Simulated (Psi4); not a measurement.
# Frequency calculation, with input and output: HCl

- system: HCl, SMILES Cl
- method: B3LYP/6-31G*, RKS, dispersion D3(BJ) (Psi4 1.11)

The geometry was optimised with B3LYP/6-31G*.

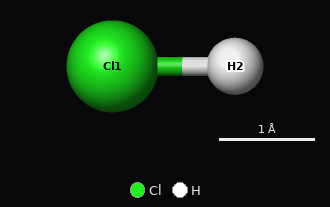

**Figure 1.** The structure (ball-and-stick view, seen on its broad side; atoms are numbered from 1 in the order of the input). Bond lengths as drawn: Cl–H 1.29 Å.

Input file (run.py)
```python
import numpy as np
from ase.calculators.psi4 import Psi4
from ase.io import read
from ase.vibrations import Vibrations

atoms = read('clh.xyz')
calc = Psi4(atoms=atoms, method='b3lyp-d3bj2b', basis='6-31G*', memory='1600MB', num_threads=1, charge=0, multiplicity=1, label='clh')
atoms.calc = calc

vib = Vibrations(atoms, delta=0.01)
vib.run()
vib.summary()
```

File clh.xyz
```
2
ClH
Cl     0.546256    -0.178584     0.280932
H     -0.554891     0.181407    -0.285372
```

Machine: 1 thread of AMD EPYC (Zen 3), 128 GiB of memory available, shared host.

Launch command:
```bash
python run.py
```

Output
```
gradient() will perform analytic gradient computation.

   => Loading Basis Set <=

    Name: 6-31G*
    Role: ORBITAL
    Keyword: BASIS

   => B3LYP-D3(BJ): Empirical Dispersion <=

        s6 =       1.000000
        s8 =       1.988900
        a1 =       0.398100
        a2 =       4.421100

         ---------------------------------------------------------
                                   SCF
                              RKS Reference
                        1 Threads,   1525 MiB Core
         ---------------------------------------------------------

  ==> Geometry <==

    Molecular point group: c1
    Full point group: C_inf_v

    Geometry (in Angstrom), charge = 0, multiplicity = 1:

       Center              X                  Y                   Z               Mass
    ------------   -----------------  -----------------  -----------------  -----------------
         CL           0.030846747984    -0.010084531542     0.015583904139    34.968852682000
         H           -1.070300252016     0.349906468458    -0.540720095861     1.007825032230

  Running in c1 symmetry.

  Rotational constants: A = ************  B =     10.41953  C =     10.41953 [cm^-1]
  Rotational constants: A = ************  B = 312369.67160  C = 312369.67160 [MHz]
  Nuclear repulsion =    7.000009338831000

  Charge       = 0
  Multiplicity = 1
  Electrons    = 18
  Nalpha       = 9
  Nbeta        = 9

  ==> Algorithm <==

  SCF Algorithm Type is DF.
  DIIS enabled.
  MOM disabled.
  Fractional occupation disabled.
  Guess Type is SAD.
  Energy threshold   = 1.00e-08
  Density threshold  = 1.00e-08
  Integral threshold = 1.00e-12

  ==> Primary Basis <==

  Basis Set: 6-31G*
    Blend: 6-31G*
    Number of shells: 10
    Number of basis functions: 21
    Number of Cartesian functions: 21
    Spherical Harmonics?: false
    Max angular momentum: 2

  ==> DFT Potential <==

   => LibXC <=

    Version 7.1.2

   => Composite Functional: B3LYP-D3BJ2B <=

    B3LYP-d3bj2b Hyb-GGA Exchange-Correlation Functional

    Deriv               =              1
    GGA                 =           TRUE
    Meta                =          FALSE

    Exchange Hybrid     =           TRUE
    MP2 Hybrid          =          FALSE

   => Exchange Functionals <=

    0.0800   Slater exchange
    0.7200         Becke 88

   => Exact (HF) Exchange <=

    0.2000               HF

   => Correlation Functionals <=

    0.1900   Vosko, Wilk & Nusair (VWN5_RPA)
    0.8100   Lee, Yang & Parr

   => LibXC Density Thresholds  <==

    XC_HYB_GGA_XC_B3LYP:  1.00E-15

   => Molecular Quadrature <=

    Radial Scheme          =       TREUTLER
    Pruning Scheme         =           NONE
    Nuclear Scheme         =       TREUTLER

    Blocking Scheme        =         OCTREE
    BS radius alpha        =              1
    Pruning alpha          =              1
    Radial Points          =             75
    Spherical Points       =            302
    Total Points           =          42315
    Total Blocks           =            377
    Max Points             =            256
    Max Functions          =             21
    Weights Tolerance      =       1.00E-15

   => Loading Basis Set <=

    Name: (6-31G* AUX)
    Role: JKFIT
    Keyword: DF_BASIS_SCF

  ==> Integral Setup <==

  DFHelper Memory: AOs need 0.001 GiB; user supplied 1.093 GiB.
  SCF_SUBTYPE=INCORE selected. In-core MEM_DF algorithm will be used.
  Using in-core AOs.

  ==> MemDFJK: Density-Fitted J/K Matrices <==

    J tasked:                   Yes
    K tasked:                   Yes
    wK tasked:                   No
    Memory [MiB]:              1119
    Algorithm:                 Core
    Schwarz Cutoff:           1E-12
    Mask sparsity (%):       0.0000
    Fitting Condition:        1E-10

   => Auxiliary Basis Set <=

  Basis Set: (6-31G* AUX)
    Blend: CC-PVDZ-JKFIT
    Number of shells: 45
    Number of basis functions: 155
    Number of Cartesian functions: 155
    Spherical Harmonics?: false
    Max angular momentum: 3

  Cached 100.0% of DFT collocation blocks in 0.024 [GiB].

  Minimum eigenvalue in the overlap matrix is 1.9686836333E-02.
  Reciprocal condition number of the overlap matrix is 4.9217153615E-03.
    Using symmetric orthogonalization.

  ==> Pre-Iterations <==

  SCF Guess: Superposition of Atomic Densities via on-the-fly atomic UHF (no occupation information).

   -------------------------
    Irrep   Nso     Nmo
   -------------------------
     A         21      21
   -------------------------
    Total      21      21
   -------------------------

  ==> Iterations <==

                           Total Energy        Delta E     RMS |[F,P]|

   @DF-RKS iter SAD:  -460.70992437447228   -4.60710e+02   0.00000e+00
   @DF-RKS iter   1:  -460.77139155469268   -6.14672e-02   9.69699e-03 ADIIS/DIIS
   @DF-RKS iter   2:  -460.77502080473715   -3.62925e-03   9.27580e-03 ADIIS/DIIS
   @DF-RKS iter   3:  -460.79624751240300   -2.12267e-02   1.80828e-04 ADIIS/DIIS
   @DF-RKS iter   4:  -460.79625346676255   -5.95436e-06   7.14879e-05 DIIS
   @DF-RKS iter   5:  -460.79625473181488   -1.26505e-06   3.96421e-06 DIIS
   @DF-RKS iter   6:  -460.79625473577954   -3.96466e-09   3.00705e-07 DIIS
   @DF-RKS iter   7:  -460.79625473580751   -2.79670e-11   2.19298e-08 DIIS
   @DF-RKS iter   8:  -460.79625473580813   -6.25278e-13   1.18746e-09 DIIS
  Energy and wave function converged.

  ==> Post-Iterations <==

   Electrons on quadrature grid:
      Ntotal   =   17.9999999666 ; deviation = -3.336e-08

    Orbital Energies [Eh]
    ---------------------

    Doubly Occupied:

       1A   -101.555623     2A     -9.473611     3A     -7.237838
       4A     -7.227327     5A     -7.227327     6A     -0.849876
       7A     -0.476802     8A     -0.331555     9A     -0.331555

    Virtual:

      10A      0.011599    11A      0.368889    12A      0.405058
      13A      0.436588    14A      0.436588    15A      0.683608
      16A      0.833715    17A      0.833715    18A      0.864465
      19A      0.864465    20A      1.178860    21A      4.203611

    Final Occupation by Irrep:
              A
    DOCC [     9 ]
    NA   [     9 ]
    NB   [     9 ]

  @DF-RKS Final Energy:  -460.79625473580813

   => Energetics <=

    Nuclear Repulsion Energy =              7.0000093388310001
    One-Electron Energy =                -649.8003043418113975
    Two-Electron Energy =                 205.0372621702238121
    DFT Exchange-Correlation Energy =     -23.0326599042744213
    Empirical Dispersion Energy =          -0.0005619987771458
    VV10 Nonlocal Energy =                  0.0000000000000000
    Total Energy =                       -460.7962547358081338

Computation Completed

Properties will be evaluated at   0.000000,   0.000000,   0.000000 [a0]

Properties computed using the SCF density matrix

 Multipole Moments:

 ------------------------------------------------------------------------------------
     Multipole            Electronic (a.u.)      Nuclear  (a.u.)        Total (a.u.)
 ------------------------------------------------------------------------------------

 L = 1.  Multiply by 2.5417464519 to convert [e a0] to [Debye]
 Dipole X            :          0.5373912           -1.0316120           -0.4942207
 Dipole Y            :         -0.1756859            0.3372583            0.1615724
 Dipole Z            :          0.2714923           -0.5211746           -0.2496823
 Magnitude           :                                                    0.5768024

 ------------------------------------------------------------------------------------

	total time  =          1 seconds =       0.02 minutes

         ------------------------------------------------------------
                                   SCF GRAD
         ------------------------------------------------------------

  ==> Geometry <==

    Molecular point group: c1
    Full point group: C_inf_v

    Geometry (in Angstrom), charge = 0, multiplicity = 1:

       Center              X                  Y                   Z               Mass
    ------------   -----------------  -----------------  -----------------  -----------------
         CL           0.030846747984    -0.010084531542     0.015583904139    34.968852682000
         H           -1.070300252016     0.349906468458    -0.540720095861     1.007825032230

  Nuclear repulsion =    7.000009338831000

  ==> Basis Set <==

  Basis Set: 6-31G*
    Blend: 6-31G*
    Number of shells: 10
    Number of basis functions: 21
    Number of Cartesian functions: 21
    Spherical Harmonics?: false
    Max angular momentum: 2

  ==> DFJKGrad: Density-Fitted SCF Gradients <==

    Gradient:                    1
    J tasked:                  Yes
    K tasked:                  Yes
    wK tasked:                  No
    Integrals threads:           1
    Memory [MiB]:             1144
    Schwarz Cutoff:          1E-12
    Fitting Condition:       1E-10

   => Auxiliary Basis Set <=

  Basis Set: (6-31G* AUX)
    Blend: CC-PVDZ-JKFIT
    Number of shells: 45
    Number of basis functions: 155
    Number of Cartesian functions: 155
    Spherical Harmonics?: false
    Max angular momentum: 3

  ==> DFT Potential <==

   => LibXC <=

    Version 7.1.2

   => Composite Functional: B3LYP-D3BJ2B <=

    B3LYP-d3bj2b Hyb-GGA Exchange-Correlation Functional

    Deriv               =              1
    GGA                 =           TRUE
    Meta                =          FALSE

    Exchange Hybrid     =           TRUE
    MP2 Hybrid          =          FALSE

   => Exchange Functionals <=

    0.0800   Slater exchange
    0.7200         Becke 88

   => Exact (HF) Exchange <=

    0.2000               HF

   => Correlation Functionals <=

    0.1900   Vosko, Wilk & Nusair (VWN5_RPA)
    0.8100   Lee, Yang & Parr

   => LibXC Density Thresholds  <==

    XC_HYB_GGA_XC_B3LYP:  1.00E-15

   => Molecular Quadrature <=

    Radial Scheme          =       TREUTLER
    Pruning Scheme         =           NONE
    Nuclear Scheme         =       TREUTLER

    Blocking Scheme        =         OCTREE
    BS radius alpha        =              1
    Pruning alpha          =              1
    Radial Points          =             75
    Spherical Points       =            302
    Total Points           =          42315
    Total Blocks           =            377
    Max Points             =            256
    Max Functions          =             21
    Weights Tolerance      =       1.00E-15

  -Total Gradient:
     Atom            X                  Y                   Z
    ------   -----------------  -----------------  -----------------
       1       -0.002303376636     0.000753027999    -0.001163674807
       2        0.002304229596    -0.000753306852     0.001164105726

	total time  =          0 seconds =       0.00 minutes
```

Standard output
```
---------------------
  #    meV     cm^-1
---------------------
  0    3.5i     28.2i
  1    1.8i     14.2i
  2    0.0i      0.0i
  3    0.0       0.0
  4    0.0       0.1
  5  364.4    2938.9
---------------------
Zero-point energy: 0.182 eV
```

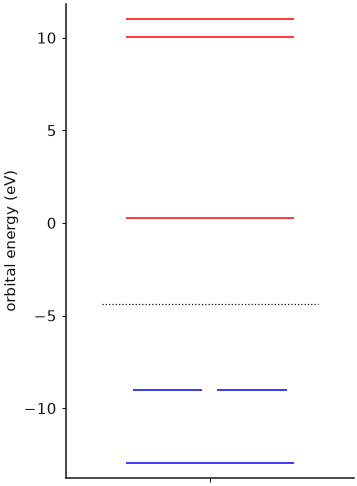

**Figure 2.** Orbital energies near the frontier; the dotted line parts filled from empty levels, and levels within 0.02 eV of each other stand side by side. Highest filled −9.02 eV, lowest empty 0.27 eV, 9.29 eV apart.

Results in brief

| quantity | value |
| --- | --- |
| outcome | converged |
| total energy | −460.796266 hartree |
| dispersion energy | −0.000562 hartree |
| basis functions | 21 |
| HOMO | −9.02 eV |
| LUMO | 0.27 eV |
| dipole moment | 1.47 D |
| wall time | 18 s |
| peak memory | 0.33 GiB |
